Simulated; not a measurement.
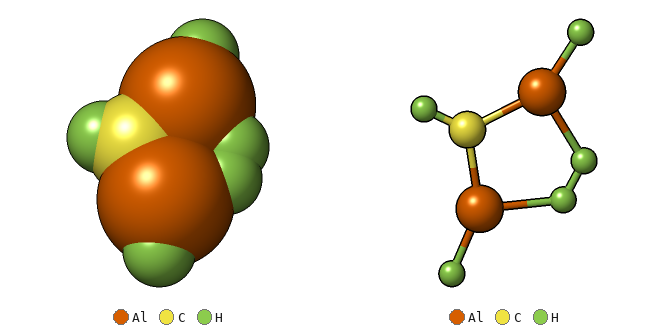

Both panels show the same species.

Charge 0, doublet. Computed geometry: PBE0-D4/def2-TZVP optimisation. No frequency run is at hand to confirm it as a minimum.

Question: Count the atoms of each element.

Answer: CH5Al2, 8 atoms: 1 carbon, 5 hydrogen and 2 aluminium.

Question: Give the symmetry (Schoenflies symbol).

Answer: C2v.

The parts below concern this one geometry. Atoms keep their numbers from picture to picture.

## Geometry

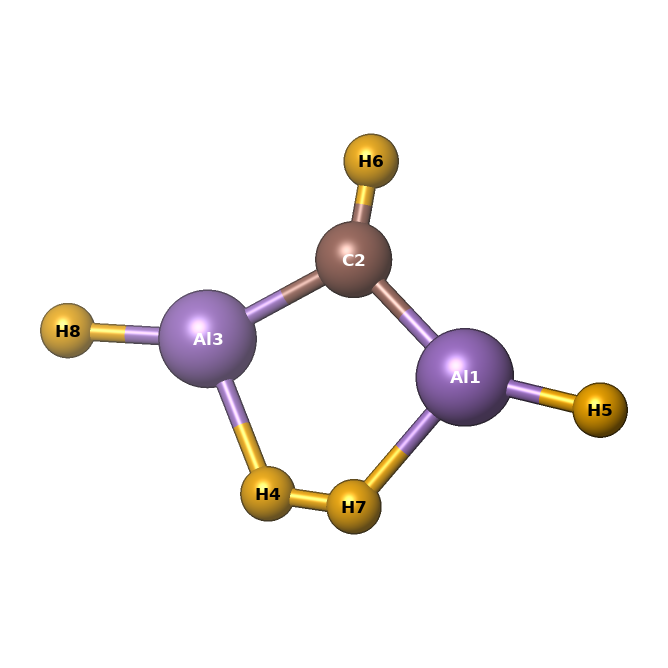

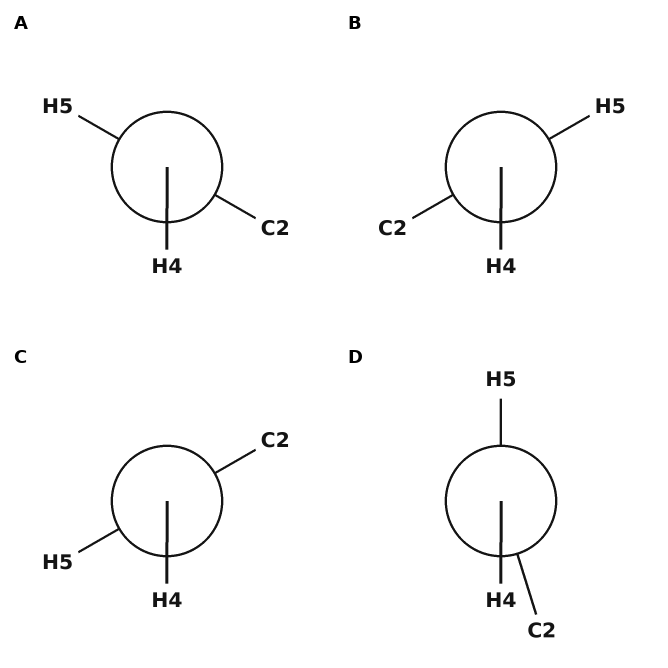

Depth is shown by fading: the farther an atom, the more it takes the colour of the background. Bonds that would overlap in a projection are set slightly apart. No frequency run is at hand to confirm it as a minimum.

Question: Which Newman projection shows the view along H7–Al1, with H7 in front?

Answer: D. The torsion angle H4–H7–Al1–C2 is 0°, synperiplanar (eclipsed).

## Electronic properties

No frequency run is at hand to confirm it as a minimum. Method: UKS PBE-D4/def2-TZVPP.

Question: Estimate the dispersion correction.

Answer: −14.6 kJ/mol.

Question: What is the ⟨S²⟩ of the determinant?

Answer: 0.754.

## Charges

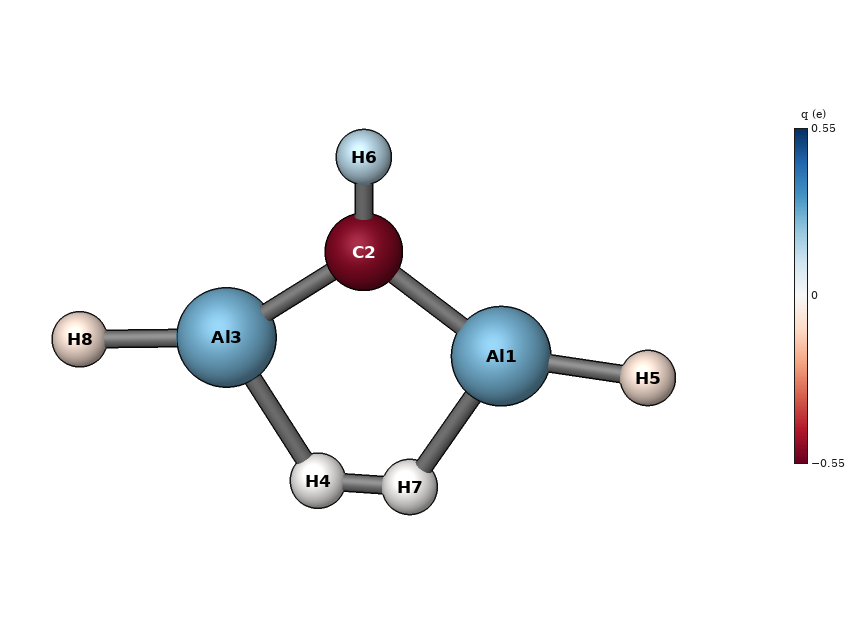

Atoms are coloured by their Mulliken charges. No frequency run is at hand to confirm it as a minimum. Properties computed with UKS PBE0-D4/def2-TZVP.

Question: Which atom carries the highest charge (most positive or least negative)?

Answer: Al1, Al3 (0.26 e).

Question: And the lowest?

Answer: C2 (−0.51 e).

Give the Mulliken charges atom by atom.

```tsv
atom	value (e)
Al1	0.26
C2	−0.51
Al3	0.26
H4	0.00
H5	−0.08
H6	0.15
H7	0.00
H8	−0.08
```

## Dipole moment

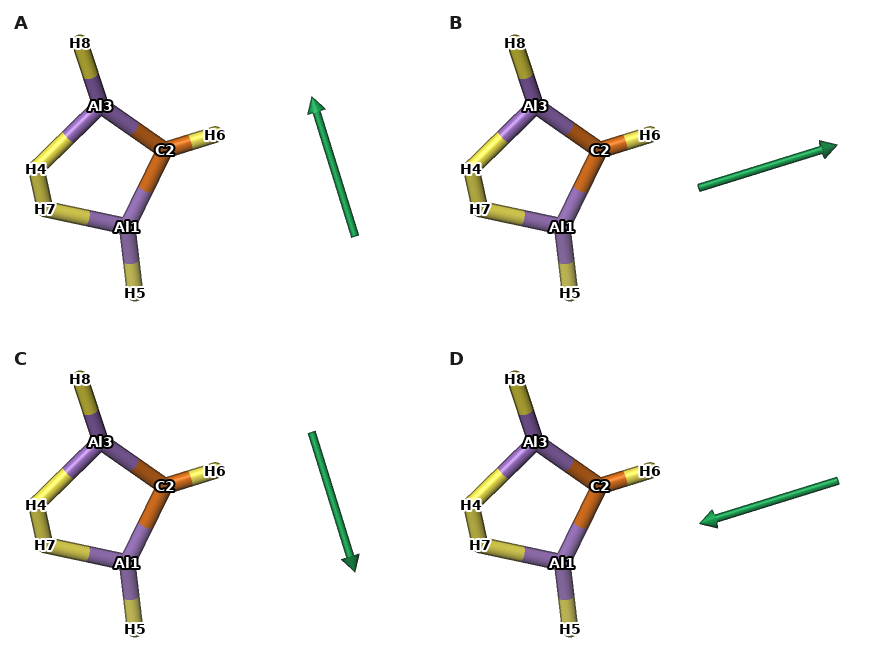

The same molecule four times, each with an arrow. No frequency run is at hand to confirm it as a minimum. Method: UKS PBE0-D4/def2-TZVP.

Question: Which arrow points along the dipole moment, from the negative to the positive end?

Answer: D. The dipole moment is 0.97 D; it points from the side of H6 to the side of H4, H7 (the outermost atoms at the two ends).

Mulliken values depend strongly on the basis set and can even reverse the polarity of a bond.

Wall-clock times with 8 atoms in the input: PBE-D4/def2-TZVPP, 4.9 s; PBE0-D4/def2-TZVP, 29 s. They ran on 2 threads of Arm Neoverse V1. Launch command: `dft run in.yaml --threads 2 --pin off --events-out ev --progress --plain --max-ram 4352MiB`. Each time covers all that its run computed. The hosts were shared, so the times are rough. The program was a development build.
